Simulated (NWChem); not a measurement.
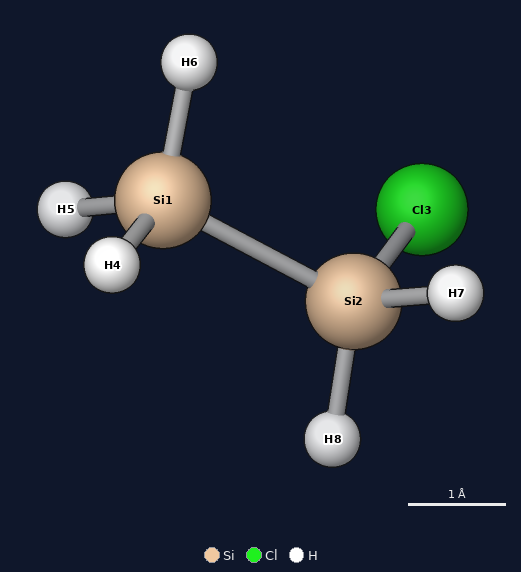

Figure 1. The structure (ball-and-stick view, seen at a tilt; atoms are numbered from 1 in the order of the input).

# Single-point calculation, with input and output: Si$_{2}$H$_{5}$Cl (part 1 of 3)

- system: Si$_{2}$H$_{5}$Cl, multiplicity 3
- method: HF/3-21G, UHF (NWChem 7.3.0)

The geometry is that of the parent species in another charge or spin state. The geometry comes from this level: PBE0-D4/def2-TZVP.

**Input file**
```
start clh5si2
title "ClH5Si2 energy"
memory 2200 mb

geometry units angstrom noautosym nocenter noautoz
  Si    -0.706500     0.881800    -0.390300
  Si     0.573400    -0.938800     0.325900
  Cl     2.431600    -0.252900     0.908000
  H     -2.053000     0.410100    -0.813000
  H     -0.034300     1.540700    -1.540000
  H     -0.854500     1.855700     0.722100
  H     -0.041800    -1.622800     1.491400
  H      0.777200    -1.930900    -0.759900
end

basis spherical bse
  * library 3-21G
end

scf
  triplet
  uhf
  thresh 1e-08
  maxiter 80
end

task scf energy
```

Run on 1 thread of AMD EPYC (Zen 5), 32 GiB of memory available, shared host.

Launched with:
```bash
nwchem clh5si2.nw > clh5si2.out
```

**The program's output**
```
Northwest Computational Chemistry Package (NWChem) 7.3.0
             --------------------------------------------------------

           Job information
           ---------------

    nwchem branch   = 7.3.0
    use scalapack   = T
    input           = clh5si2.nw
    prefix          = clh5si2.
    data base       = ./clh5si2.db
    status          = startup
    nproc           =        1

           Memory information
           ------------------

    heap     =     72089600 doubles =      550.0 Mbytes
    stack    =     72089597 doubles =      550.0 Mbytes
    global   =    144179200 doubles =     1100.0 Mbytes (distinct from heap & stack)
    total    =    288358397 doubles =     2200.0 Mbytes
    verify   = yes
    hardfail = no

           Directory information
           ---------------------

  0 permanent = .
  0 scratch   = .

                                NWChem Input Module
                                -------------------

                                  ClH5Si2 energy
                                  --------------

 Scaling coordinates for geometry "geometry" by  1.889725989
 (inverse scale =  0.529177249)

                             Geometry "geometry" -> ""
                             -------------------------

 Output coordinates in angstroms (scale by  1.889725989 to convert to a.u.)

  No.       Tag          Charge          X              Y              Z
 ---- ---------------- ---------- -------------- -------------- --------------
    1 Si                  14.0000    -0.70650000     0.88180000    -0.39030000
    2 Si                  14.0000     0.57340000    -0.93880000     0.32590000
    3 Cl                  17.0000     2.43160000    -0.25290000     0.90800000
    4 H                    1.0000    -2.05300000     0.41010000    -0.81300000
    5 H                    1.0000    -0.03430000     1.54070000    -1.54000000
    6 H                    1.0000    -0.85450000     1.85570000     0.72210000
    7 H                    1.0000    -0.04180000    -1.62280000     1.49140000
    8 H                    1.0000     0.77720000    -1.93090000    -0.75990000

      Atomic Mass
      -----------

      Si                27.976930
      Cl                34.968850
      H                  1.007825

 Effective nuclear repulsion energy (a.u.)     191.5082756604

            Nuclear Dipole moment (a.u.)
            ----------------------------
        X                 Y               Z
 ---------------- ---------------- ----------------
    70.4251743068    -9.1547775517    25.7664138543

            XYZ format geometry
            -------------------
     8
 geometry
 Si                   -0.70650000     0.88180000    -0.39030000
 Si                    0.57340000    -0.93880000     0.32590000
 Cl                    2.43160000    -0.25290000     0.90800000
 H                    -2.05300000     0.41010000    -0.81300000
 H                    -0.03430000     1.54070000    -1.54000000
 H                    -0.85450000     1.85570000     0.72210000
 H                    -0.04180000    -1.62280000     1.49140000
 H                     0.77720000    -1.93090000    -0.75990000

 ==============================================================================
                                internuclear distances
 ------------------------------------------------------------------------------
       center one      |      center two      | atomic units |  angstroms
 ------------------------------------------------------------------------------
    2 Si               |   1 Si               |     4.41795  |     2.33788
    3 Cl               |   2 Si               |     3.90136  |     2.06451
    4 H                |   1 Si               |     2.81197  |     1.48803
    5 H                |   1 Si               |     2.80789  |     1.48587
    6 H                |   1 Si               |     2.80789  |     1.48587
    7 H                |   2 Si               |     2.80592  |     1.48483
    8 H                |   2 Si               |     2.80595  |     1.48484
 ------------------------------------------------------------------------------
                         number of included internuclear distances:          7
 ==============================================================================

 ==============================================================================
                                 internuclear angles
 ------------------------------------------------------------------------------
        center 1       |       center 2       |       center 3       |  degrees
 ------------------------------------------------------------------------------
    2 Si               |   1 Si               |   4 H                |   109.61
    2 Si               |   1 Si               |   5 H                |   109.55
    2 Si               |   1 Si               |   6 H                |   109.61
    4 H                |   1 Si               |   5 H                |   109.28
    4 H                |   1 Si               |   6 H                |   109.29
    5 H                |   1 Si               |   6 H                |   109.49
    1 Si               |   2 Si               |   3 Cl               |   108.69
    1 Si               |   2 Si               |   7 H                |   111.86
    1 Si               |   2 Si               |   8 H                |   111.80
    3 Cl               |   2 Si               |   7 H                |   107.74
    3 Cl               |   2 Si               |   8 H                |   107.74
    7 H                |   2 Si               |   8 H                |   108.85
 ------------------------------------------------------------------------------
                            number of included internuclear angles:         12
 ==============================================================================

 Summary of "ao basis" -> "" (spherical)
 ------------------------------------------------------------------------------
       Tag                 Description            Shells   Functions and Types
 ---------------- ------------------------------  ------  ---------------------
 *                           3-21G                    on all atoms

                      Basis "ao basis" -> "ao basis" (spherical)
                      -----
  [basis functions not shown]

 Summary of "ao basis" -> "ao basis" (spherical)
 ------------------------------------------------------------------------------
       Tag                 Description            Shells   Functions and Types
 ---------------- ------------------------------  ------  ---------------------
 Si                          3-21G                   7       13   4s3p
 Cl                          3-21G                   7       13   4s3p
 H                           3-21G                   2        2   2s

                                 NWChem SCF Module
                                 -----------------

                                  ClH5Si2 energy

  ao basis        = "ao basis"
  functions       =    49
  atoms           =     8
  alpha electrons =    26
  beta  electrons =    24
  charge          =   0.00
  wavefunction    = UHF
  input vectors   = atomic
  output vectors  = ./clh5si2.movecs
  use symmetry    = F
  symmetry adapt  = F

 Summary of "ao basis" -> "ao basis" (spherical)
 ------------------------------------------------------------------------------
       Tag                 Description            Shells   Functions and Types
 ---------------- ------------------------------  ------  ---------------------
 Si                          3-21G                   7       13   4s3p
 Cl                          3-21G                   7       13   4s3p
 H                           3-21G                   2        2   2s

 Forming initial guess at       0.0s

      Superposition of Atomic Density Guess
      -------------------------------------

 Sum of atomic energies:       -1034.43168454

      Non-variational initial energy
      ------------------------------

 Total energy =   -1035.210511
 1-e energy   =   -1814.791345
 2-e energy   =     588.072558
 HOMO         =      -0.303700
 LUMO         =       0.049229

 Starting SCF solution at       0.1s

 ----------------------------------------------
         Quadratically convergent UHF

 Convergence threshold     :          1.000E-08
 Maximum no. of iterations :           80
 Integral*density screening:          1.000E-10
 ----------------------------------------------

              iter       energy          gnorm     gmax       time
             ----- ------------------- --------- --------- --------
                 1    -1034.7132952331  4.07D-01  8.27D-02      0.1
                 2    -1034.7582113519  3.06D-02  7.41D-03      0.3
                 3    -1034.7591284312  3.57D-03  1.10D-03      0.8
                 4    -1034.7591615380  3.48D-04  1.23D-04      1.6
  ga_iter_lsolve: convergence stagnant ... aborting solve
                 5    -1034.7591621016  9.26D-06  3.68D-06      2.4
  ga_iter_lsolve: convergence stagnant ... aborting solve

 Disabled NR: increased maxiter to  90

                 6    -1034.7591621017  1.05D-05  4.75D-06      2.7
                 7    -1034.7591621018  1.53D-05  4.11D-06      2.9
                 8    -1034.7591621020  9.90D-06  2.71D-06      3.1
                 9    -1034.7591621020  7.27D-06  1.91D-06      3.2
                10    -1034.7591621021  4.79D-06  1.23D-06      3.3
                11    -1034.7591621021  2.63D-06  8.73D-07      3.4
                12    -1034.7591621021  1.74D-06  5.69D-07      3.6
                13    -1034.7591621021  1.20D-06  4.50D-07      3.7
                14    -1034.7591621021  1.02D-06  3.65D-07      3.8
                15    -1034.7591621021  6.34D-07  1.78D-07      3.9
                16    -1034.7591621021  6.14D-07  1.81D-07      4.1
                17    -1034.7591621021  6.85D-07  1.82D-07      4.3
                18    -1034.7591621021  4.32D-07  9.06D-08      4.4
                19    -1034.7591621021  3.50D-07  1.16D-07      4.6
                20    -1034.7591621021  2.12D-07  5.62D-08      4.7
                21    -1034.7591621021  1.23D-07  3.11D-08      4.8
                22    -1034.7591621021  7.00D-08  1.82D-08      4.9
                23    -1034.7591621021  4.49D-08  1.28D-08      5.0
                24    -1034.7591621021  1.77D-08  3.92D-09      5.1
                25    -1034.7591621021  1.69D-08  4.96D-09      5.2
                26    -1034.7591621021  1.59D-08  5.98D-09      5.4
                27    -1034.7591621021  1.49D-08  3.36D-09      5.5
                28    -1034.7591621021  9.99D-09  2.11D-09      5.7

       Final UHF  results
       ------------------

         Total SCF energy =  -1034.759162102087
      One electron energy =  -1814.581778859063
      Two electron energy =    588.314341096599
 Nuclear repulsion energy =    191.508275660378

                       Sz =      1.0000
                 Sz(Sz+1) =      2.0000
                      S^2 =      2.0142

        Time for solution =      5.6s

          Final alpha eigenvalues
          -----------------------

              1
    1 -104.1216
    2  -68.3527
    3  -68.3242
    4  -10.5191
    5   -7.9882
    6   -7.9799
    7   -7.9746
    8   -6.1674
    9   -6.1441
   10   -4.2677
   11   -4.2607
   12   -4.2601
   13   -4.2423
   14   -4.2396
   15   -4.2348
   16   -1.1543
   17   -0.8273
   18   -0.7229
   19   -0.5740
   20   -0.5543
   21   -0.5373
   22   -0.5274
   23   -0.5201
   24   -0.4621
   25   -0.4542
   26   -0.1554
   27    0.1091
   28    0.1264
   29    0.1687
   30    0.2231
   31    0.2386
   32    0.2435
   33    0.3892
   34    0.4391
   35    0.4439
   36    0.4522

          Final beta eigenvalues
          ----------------------

              1
    1 -104.1123
    2  -68.3502
    3  -68.3189
    4  -10.5082
    5   -7.9691
    6   -7.9686
    7   -7.9599
    8   -6.1639
    9   -6.1363
   10   -4.2593
   11   -4.2591
   12   -4.2548
   13   -4.2305
   14   -4.2295
   15   -4.2285
   16   -1.0785
   17   -0.7661
   18   -0.6797
   19   -0.5369
   20   -0.5145
   21   -0.5069
   22   -0.4910
   23   -0.4434
   24   -0.4208
   25   -0.1385
   26    0.1281
   27    0.1466
   28    0.1481
   29    0.2070
   30    0.2421
   31    0.2610
   32    0.2629
   33    0.4035
   34    0.4473
   35    0.4566
   36    0.4875

                    UHF Final Alpha Molecular Orbital Analysis
                    ------------------------------------------

 Vector   15  Occ=1.000000D+00  E=-4.234791D+00
              MO Center=  5.7D-01, -9.4D-01,  3.3D-01, r^2= 1.0D-01
   Bfn.  Coefficient  Atom+Function         Bfn.  Coefficient  Atom+Function
  ----- ------------  ---------------      ----- ------------  ---------------
    18      0.907854  2 Si pz                16     -0.330306  2 Si px
```

The NWChem run behind this (8 atoms in its input) took 6.3 s of wall time on one thread of AMD EPYC 9R45 (Zen 5). The machine was shared with other jobs.
